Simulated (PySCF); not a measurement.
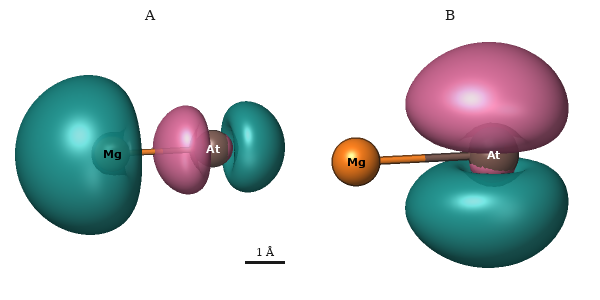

MgAt (doublet). Two frontier α-spin orbitals, each drawn at the value that holds 80 % of its norm (teal and pink are the two phases), in no order; of a degenerate pair one member is drawn.

Core potentials replace the inner electrons of At.

The calculation used PBE0/def2-SVP, non-relativistic Hamiltonian with scalar-relativistic core potentials where named, at a bond length of 2.709 Å in PySCF.

> Name the orbitals and rank them from lowest to highest energy.

Orbital B: π, occupied in this spin, −6.86 eV; mainly on At (95 %).
Orbital A: σ, occupied in this spin, −5.64 eV; mainly on Mg (80 %).
